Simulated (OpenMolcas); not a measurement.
## AlNH3 (SMILES [NH2][AlH]): the dipole moment, rung by rung

AlNH3 has 5 atoms, charge 0, and is taken as a doublet. SMILES: `[NH2][AlH]`. The coordinates come from a PBE0-D4/def2-TZVP relaxation. This is one conformer, not always the lowest.

| atom | x (Å) | y (Å) | z (Å) |
| --- | --- | --- | --- |
| N | -0.1166 | -0.6608 | 0.1751 |
| Al | 0.8366 | 0.8339 | 0.1208 |
| H | 0.1485 | -1.5053 | 0.6555 |
| H | -1.0103 | -0.7828 | -0.2774 |
| H | 0.1918 | 2.0414 | -0.7154 |

Quantity: the dipole moment, in D. The values are calculated.

```
           level             kind     program  value (D)  CPU time
     UHF/cc-pVTZ     Hartree–Fock  OpenMolcas       1.12      24 s
  USVWN5/cc-pVTZ              LDA  OpenMolcas       1.33      58 s
U-revPBE/cc-pVTZ              GGA  OpenMolcas       1.34      94 s
    UPBE/cc-pVTZ              GGA  OpenMolcas       1.33      85 s
U-r2SCAN/cc-pVTZ         meta-GGA  OpenMolcas       1.32   2.4 min
  UBHLYP/cc-pVTZ    global hybrid  OpenMolcas       1.14      88 s
 UM06-2X/cc-pVTZ  hybrid meta-GGA  OpenMolcas       1.09   2.1 min
   UPBE0/cc-pVTZ    global hybrid  OpenMolcas       1.24      98 s
```

The values span 1.09 to 1.34 D. Times are those of the runs behind each value, whatever else they computed, on shared processors: orders of magnitude only.

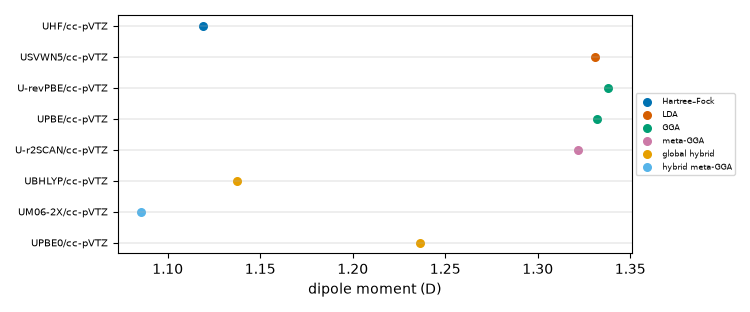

The values of the table, level by level.

Run times: 8 timed runs behind this (inputs of 5 atoms) took 25 s to 2.4 min of wall time each (median 91 s), on one thread of Arm Neoverse N1. Launch command of the longest: `pymolcas mol.inp > mol.log`. The hosts were shared with other jobs.
